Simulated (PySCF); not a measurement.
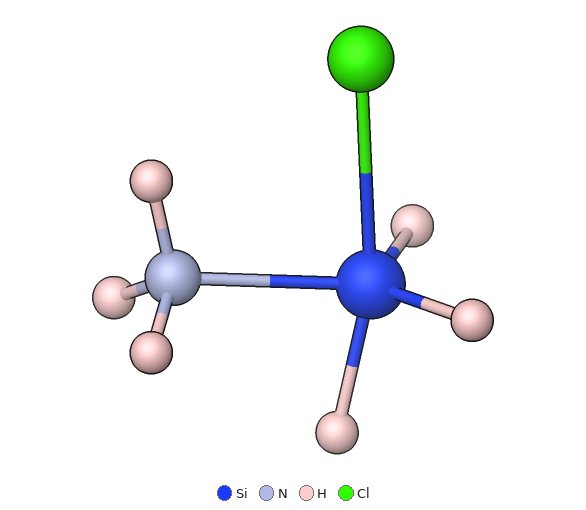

Simulated data, not a measurement (program: PySCF).

The picture shows a molecular structure as a ball-and-stick model.

What does the picture show?

The molecule is ClH6NSi. Coordination, clear cases only: 1 N tetrahedral.

Timing: a run of the PBE0-D4/def2-TZVP calculation behind this (9 atoms in its input) took 64 s of wall time on 4 threads of Arm Neoverse V1. The host was shared, so the time is rough.
